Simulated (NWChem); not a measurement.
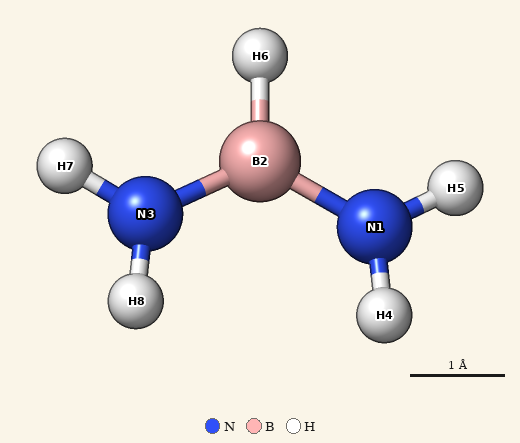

Figure 1. The input geometry (ball-and-stick view, seen at a tilt; atoms are numbered from 1 in the order of the input).

**Run report: BN₂H₅, single-point calculation**

- system: BN₂H₅
- method: CCSD/6-311+G**, RHF (NWChem 7.3.0)

The geometry comes from this level: PBE0-D4/def2-TZVP.

The input:
```
start input
memory total 2200 mb
charge 0

geometry noautosym nocenter noautoz
load input.xyz
end

basis "ao basis" spherical bse
* library 6-311+G**
end

scf
thresh 1e-08
maxiter 80
noprint "final vectors analysis"
end

ccsd
freeze core 3
maxiter 60
end

task ccsd energy
```

File input.xyz:
```
8

N     -0.971000     0.516500    -0.581100
B      0.194200     0.386600     0.200500
N      0.848200    -0.845200     0.401400
H     -1.426800    -0.244500    -1.053400
H     -1.423900     1.400900    -0.713700
H      0.649700     1.368600     0.718000
H      1.676700    -0.919800     0.960900
H      0.545000    -1.720300     0.011600
```

Hardware: 1 thread of Intel Xeon (Sapphire Rapids), 16 GiB of memory available, shared host.

Run as:
```bash
nwchem input.nw > input.out
```

The program's output:
```
Northwest Computational Chemistry Package (NWChem) 7.3.0
             --------------------------------------------------------

           Job information
           ---------------

    nwchem branch   = 7.3.0
    use scalapack   = T
    input           = input.nw
    prefix          = input.
    data base       = ./input.db
    status          = startup
    nproc           =        1

           Memory information
           ------------------

    heap     =     72089594 doubles =      550.0 Mbytes
    stack    =     72089599 doubles =      550.0 Mbytes
    global   =    144179200 doubles =     1100.0 Mbytes (distinct from heap & stack)
    total    =    288358393 doubles =     2200.0 Mbytes
    verify   = yes
    hardfail = no

           Directory information
           ---------------------

  0 permanent = .
  0 scratch   = .

                                NWChem Input Module
                                -------------------

 Scaling coordinates for geometry "geometry" by  1.889725989
 (inverse scale =  0.529177249)

                             Geometry "geometry" -> ""
                             -------------------------

 Output coordinates in angstroms (scale by  1.889725989 to convert to a.u.)

  No.       Tag          Charge          X              Y              Z
 ---- ---------------- ---------- -------------- -------------- --------------
    1 N                    7.0000    -0.97100000     0.51650000    -0.58110000
    2 B                    5.0000     0.19420000     0.38660000     0.20050000
    3 N                    7.0000     0.84820000    -0.84520000     0.40140000
    4 H                    1.0000    -1.42680000    -0.24450000    -1.05340000
    5 H                    1.0000    -1.42390000     1.40090000    -0.71370000
    6 H                    1.0000     0.64970000     1.36860000     0.71800000
    7 H                    1.0000     1.67670000    -0.91980000     0.96090000
    8 H                    1.0000     0.54500000    -1.72030000     0.01160000

      Atomic Mass
      -----------

      N                 14.003070
      B                 11.009310
      H                  1.007825

 Effective nuclear repulsion energy (a.u.)      68.8525998030

            Nuclear Dipole moment (a.u.)
            ----------------------------
        X                 Y               Z
 ---------------- ---------------- ----------------
     0.2496328031    -0.9127376525    -0.6273890282

            XYZ format geometry
            -------------------
     8
 geometry
 N                    -0.97100000     0.51650000    -0.58110000
 B                     0.19420000     0.38660000     0.20050000
 N                     0.84820000    -0.84520000     0.40140000
 H                    -1.42680000    -0.24450000    -1.05340000
 H                    -1.42390000     1.40090000    -0.71370000
 H                     0.64970000     1.36860000     0.71800000
 H                     1.67670000    -0.91980000     0.96090000
 H                     0.54500000    -1.72030000     0.01160000

 ==============================================================================
                                internuclear distances
 ------------------------------------------------------------------------------
       center one      |      center two      | atomic units |  angstroms
 ------------------------------------------------------------------------------
    2 B                |   1 N                |     2.66275  |     1.40906
    3 N                |   2 B                |     2.66271  |     1.40905
    4 H                |   1 N                |     1.89910  |     1.00496
    5 H                |   1 N                |     1.89432  |     1.00243
    6 H                |   2 B                |     2.26736  |     1.19984
    7 H                |   3 N                |     1.89446  |     1.00251
    8 H                |   3 N                |     1.89884  |     1.00483
 ------------------------------------------------------------------------------
                         number of included internuclear distances:          7
 ==============================================================================

 ==============================================================================
                                 internuclear angles
 ------------------------------------------------------------------------------
        center 1       |       center 2       |       center 3       |  degrees
 ------------------------------------------------------------------------------
    2 B                |   1 N                |   4 H                |   124.47
    2 B                |   1 N                |   5 H                |   121.89
    4 H                |   1 N                |   5 H                |   113.64
    1 N                |   2 B                |   3 N                |   122.92
    1 N                |   2 B                |   6 H                |   118.54
    3 N                |   2 B                |   6 H                |   118.54
    2 B                |   3 N                |   7 H                |   121.88
    2 B                |   3 N                |   8 H                |   124.47
    7 H                |   3 N                |   8 H                |   113.64
 ------------------------------------------------------------------------------
                            number of included internuclear angles:          9
 ==============================================================================

 Summary of "ao basis" -> "" (spherical)
 ------------------------------------------------------------------------------
       Tag                 Description            Shells   Functions and Types
 ---------------- ------------------------------  ------  ---------------------
 *                         6-311+G**                  on all atoms

                      Basis "ao basis" -> "ao basis" (spherical)
                      -----
  [basis functions not shown]

 Summary of "ao basis" -> "ao basis" (spherical)
 ------------------------------------------------------------------------------
       Tag                 Description            Shells   Functions and Types
 ---------------- ------------------------------  ------  ---------------------
 N                         6-311+G**                10       22   5s4p1d
 B                         6-311+G**                10       22   5s4p1d
 H                         6-311+G**                 4        6   3s1p

                                 NWChem SCF Module
                                 -----------------

  ao basis        = "ao basis"
  functions       =    96
  atoms           =     8
  closed shells   =    12
  open shells     =     0
  charge          =   0.00
  wavefunction    = RHF
  input vectors   = atomic
  output vectors  = ./input.movecs
  use symmetry    = F
  symmetry adapt  = F

 Summary of "ao basis" -> "ao basis" (spherical)
 ------------------------------------------------------------------------------
       Tag                 Description            Shells   Functions and Types
 ---------------- ------------------------------  ------  ---------------------
 N                         6-311+G**                10       22   5s4p1d
 B                         6-311+G**                10       22   5s4p1d
 H                         6-311+G**                 4        6   3s1p

 Forming initial guess at       0.1s

      Superposition of Atomic Density Guess
      -------------------------------------

 Sum of atomic energies:        -135.64839829

      Non-variational initial energy
      ------------------------------

 Total energy =    -137.319735
 1-e energy   =    -317.652595
 2-e energy   =     111.480260
 HOMO         =      -0.346356
 LUMO         =       0.027621

 Starting SCF solution at       0.4s

 ----------------------------------------------
         Quadratically convergent ROHF

 Convergence threshold     :          1.000E-08
 Maximum no. of iterations :           80
 Final Fock-matrix accuracy:          1.000E-10
 ----------------------------------------------

              iter       energy          gnorm     gmax       time
             ----- ------------------- --------- --------- --------
                 1     -136.5618273690  9.58D-01  2.30D-01      1.1
                 2     -136.6150865636  2.90D-01  6.40D-02      2.4
                 3     -136.6222976612  1.26D-02  2.51D-03      4.3
                 4     -136.6223142025  5.72D-05  1.40D-05      7.3
                 5     -136.6223142028  1.23D-09  2.64D-10     12.4

       Final RHF  results
       ------------------

         Total SCF energy =   -136.622314202775
      One-electron energy =   -321.164647697095
      Two-electron energy =    115.689733691301
 Nuclear repulsion energy =     68.852599803019

        Time for solution =     12.0s

             Final eigenvalues
             -----------------

              1
    1  -15.5312
    2  -15.5312
    3   -7.5843
    4   -1.1605
    5   -1.1216
    6   -0.7144
    7   -0.6850
    8   -0.6548
    9   -0.5896
   10   -0.4824
   11   -0.4593
   12   -0.3783
   13    0.0555
   14    0.0658
   15    0.0758
   16    0.0842
   17    0.1630
   18    0.1707
   19    0.1995
   20    0.2062
   21    0.2173
   22    0.2234

 center of mass
 --------------
 x =   0.01884352 y =  -0.01984373 z =  -0.01656542

 moments of inertia (a.u.)
 ------------------
         120.153572691406          69.608195970408         -63.352513196543
          69.608195970408         149.437894014825          31.328461377061
         -63.352513196543          31.328461377061         194.557356706299

  Mulliken analysis of the total density
  --------------------------------------

    Atom       Charge   Shell Charges
 -----------   ------   -------------------------------------------------------
    1 N    7     7.74   1.09  0.90  0.77  0.81  1.87  0.65  1.42  0.06  0.15  0.02
    2 B    5     4.48   1.13  0.86  0.45  0.60  0.96  0.18  0.12  0.00 -0.01  0.18
    3 N    7     7.74   1.09  0.90  0.77  0.81  1.87  0.65  1.42  0.06  0.15  0.02
    4 H    1     0.75   0.26  0.44  0.00  0.05
    5 H    1     0.73   0.27  0.44 -0.02  0.05
    6 H    1     1.08   0.26  0.60  0.21  0.01
    7 H    1     0.73   0.26  0.44 -0.02  0.05
    8 H    1     0.75   0.27  0.44  0.00  0.05

       Multipole analysis of the density wrt the origin
       ------------------------------------------------

     L   x y z        total         open         nuclear
     -   - - -        -----         ----         -------
     0   0 0 0     -0.000000      0.000000     24.000000

     1   1 0 0     -0.182278      0.000000      0.249633
     1   0 1 0     -0.392907      0.000000     -0.912738
     1   0 0 1     -0.206883      0.000000     -0.627389

     2   2 0 0    -12.974809      0.000000     69.343874
     2   1 1 0     -1.337488      0.000000    -40.674615
     2   1 0 1      2.409856      0.000000     39.749055
     2   0 2 0    -12.455375      0.000000     54.694692
     2   0 1 1     -0.018685      0.000000    -16.968434
     2   0 0 2    -15.164610      0.000000     24.106834

                   Four-Index Transformation
                   -------------------------
          Number of basis functions:             96
          Number of shells:                      50
          Number of occupied orbitals:           12
          Number of occ. correlated orbitals:     9
          Block length:                          16
          Superscript MO index range:      4 -   12
          Subscript MO index range:        4 -   96
          MO coefficients read from:  ./input.movecs
          Number of operator matrices in core:   90
          Half-transformed integrals produced

     Pass:    1     Index range:    4  -   12     Time:      2.31
 ------------------------------------------
 MP2 Energy (coupled cluster initial guess)
 ------------------------------------------
 Reference energy:           -136.622314202775328
 MP2 Corr. energy:             -0.460807741017017
 Total MP2 energy:           -137.083121943792349

 ****************************************************************************
              the segmented parallel ccsd program:    1 nodes
 ****************************************************************************

 level of theory    ccsd
 number of core         3
 number of occupied     9
 number of virtual     84
 number of deleted      0
 total functions       96
 number of shells      50
 basis label          566

   ***** ccsd parameters *****
   iprt   =     0
   convi  =  0.100E-05
   maxit  =    60
   mxvec  =     5
 memory            144166396
  Using  1 OpenMP thread(s) in CCSD
  Failed reading restart vector from ./input.t2
  Using MP2 initial guess vector

 iter     correlation     delta       rms       T2     Non-T2      Main
             energy      energy      error      ampl     ampl      Block
                                                time     time      time
   1     -0.4750587289 -4.751D-01  4.003D-02     7.88     0.00     7.59
   2     -0.4856054572 -1.055D-02  5.572D-02     7.91     0.00     7.64
   3     -0.4873261579 -1.721D-03  6.507D-03     7.91     0.01     7.63
   4     -0.4885890405 -1.263D-03  1.608D-03     7.96     0.01     7.70
   5     -0.4887185222 -1.295D-04  1.755D-03     7.90     0.01     7.63
   6     -0.4887099328  8.589D-06  3.541D-04     7.96     0.00     7.69
   7     -0.4887068644  3.068D-06  1.494D-04     7.89     0.00     7.62
   8     -0.4887036995  3.165D-06  4.190D-05     7.94     0.01     7.67
   9     -0.4887036162  8.328D-08  3.700D-06     7.90     0.00     7.63
  10     -0.4887039393 -3.230D-07  2.271D-06     7.88     0.00     7.61
  11     -0.4887040749 -1.356D-07  3.498D-07     7.93     0.00     7.67
                  *************converged*************

 -----------
 CCSD Energy
 -----------
 Reference energy:            -136.622314202775328
 CCSD corr. energy:             -0.488704074888992
 Total CCSD energy:           -137.111018277664328

 --------------------------------
 Spin Component Scaled (SCS) CCSD
 --------------------------------
 Same spin contribution:                 -0.100944381148057
 Same spin scaling factor:                1.130000000000000
 Opposite spin contribution:             -0.387759693740935
 Opposite spin scaling fact.:             1.270000000000000
 SCS-CCSD correlation energy:            -0.606521961748292
 Total SCS-CCSD energy:                -137.228836164523614

 routine      calls  cpu(0)   cpu-min  cpu-ave  cpu-max   i/o
 aoccsd          1     0.01     0.01     0.01     0.01    0.00
 iterdrv         1     0.02     0.02     0.02     0.02    0.00
 pampt          11     0.12     0.12     0.12     0.12    0.00
 t2pm           11     0.27     0.27     0.27     0.27    0.00
 sxy            11     1.72     1.72     1.72     1.72    0.00
 ints     17725169    63.82    63.82    63.82    63.82    0.00
 t2eri       14025    12.51    12.51    12.51    12.51    0.00
 idx2        14025     2.95     2.95     2.95     2.95    0.00
 idx34          11     0.19     0.19     0.19     0.19    0.00
 ht2pm          11     0.33     0.33     0.33     0.33    0.00
 itm            11     2.26     2.26     2.26     2.26    0.00
 pdiis          11     0.06     0.06     0.06     0.06    0.00
 Total                84.28    84.28    84.28    84.28    0.00

 Task  times  cpu:      101.8s     wall:      101.8s
 Total times  cpu:      101.9s     wall:      101.9s
```

Results in brief:

| quantity | value |
| --- | --- |
| outcome | converged |
| total energy | −137.111018 hartree |
| SCF energy | −136.622314 hartree |
| MP2 energy | −137.083122 hartree |
| correlation energy | −0.488704 hartree |
| basis functions | 96 |
| wall time | 1.7 min |
| peak memory | 0.18 GiB |
